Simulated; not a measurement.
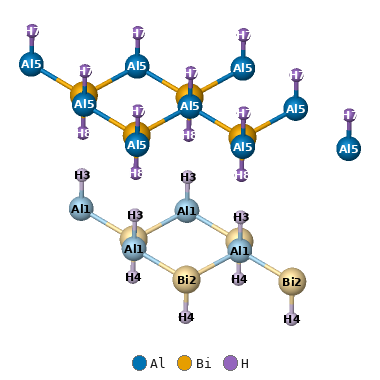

The system is a bilayer of two AlBiH₂ sheets of the chair type (8 atoms in the cell); the picture shows the structure at the first grid point; the lower layer is drawn fainter. The upper layer of a bilayer is slid over the lower one; relaxed at each slide: the heights of all atoms; the origin of the map has H8 above H3. Places are given modulo a cell vector. The map is drawn in real space over the plane of the slide. Grid: 6 × 6 points; 10 points were computed and 26 follow by symmetry. Energies are in J/m², from the lowest grid point. The relaxed layer distance jumps between some neighbouring points. Level of theory: DFT PBE+D3(BJ), scalar-relativistic, plane waves, PAW. Settings: cutoff 420 eV, k-mesh 6×6×1, gaussian smearing 0.05 eV, no spin polarisation.

Its coordinates:

```yaml
crystal:
  lattice:
    - [4.57075, 0.00000, 0.00000]
    - [-2.28538, 3.95839, 0.00000]
    - [0.00000, 0.00000, 25.89213]
  atoms:
    - { symbol: Al, position: [0.33333, 0.66666, 0.27401] }
    - { symbol: Bi, position: [0.66668, 0.33334, 0.24287] }
    - { symbol: H, position: [0.33333, 0.66666, 0.33569] }
    - { symbol: H, position: [0.66668, 0.33334, 0.17380] }
    - { symbol: Al, position: [0.00000, 0.00000, 0.51432] }
    - { symbol: Bi, position: [0.33333, 0.66666, 0.48286] }
    - { symbol: H, position: [0.00000, 0.00000, 0.57590] }
    - { symbol: H, position: [0.33333, 0.66666, 0.41371] }
```

Range: slide of the upper layer along the first cell vector from 0.000 to 0.833; slide of the upper layer along the second cell vector from 0.000 to 0.833.

Q: Predict the map.

A: The lowest grid point is at (4/6, 2/6) of the cell vectors. The highest grid point, (0/6, 0/6) of the cell vectors, lies 0.199 J/m² above the lowest. Facing atoms of the upper layer at the lowest point: H above a hollow; at the highest: H above H, the Bi behind them above H. The relaxed distance between the facing planes is -0.23 Å at the lowest and 2.02 Å at the highest point.

```
second ↓, first →    0/6    1/6    2/6    3/6    4/6    5/6
              5/6  0.196  0.185  0.136  0.136  0.185  0.196
              4/6  0.177  0.136  0.077  0.136  0.177  0.185
              3/6  0.128  0.136  0.136  0.128  0.137  0.137
              2/6  0.177  0.185  0.177  0.137  0.000  0.137
              1/6  0.196  0.196  0.185  0.137  0.137  0.185
              0/6  0.199  0.196  0.177  0.128  0.177  0.196
```

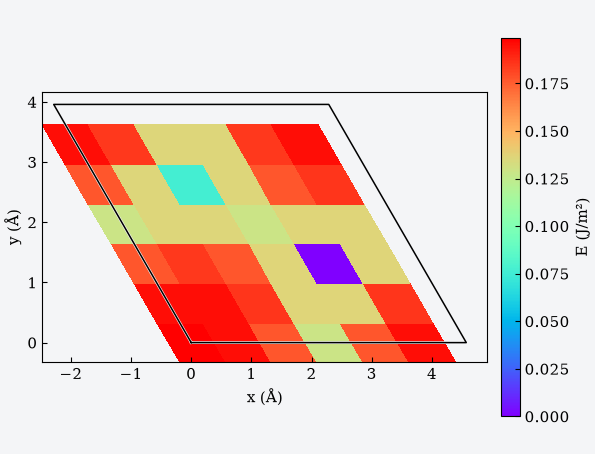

The picture shows one coloured cell a grid point, the outline of one cell of the plane.

The whole map (10 points run) took 14 min on 1 thread of Intel(R) Xeon(R) Platinum 8488C (Sapphire Rapids) (shared host).
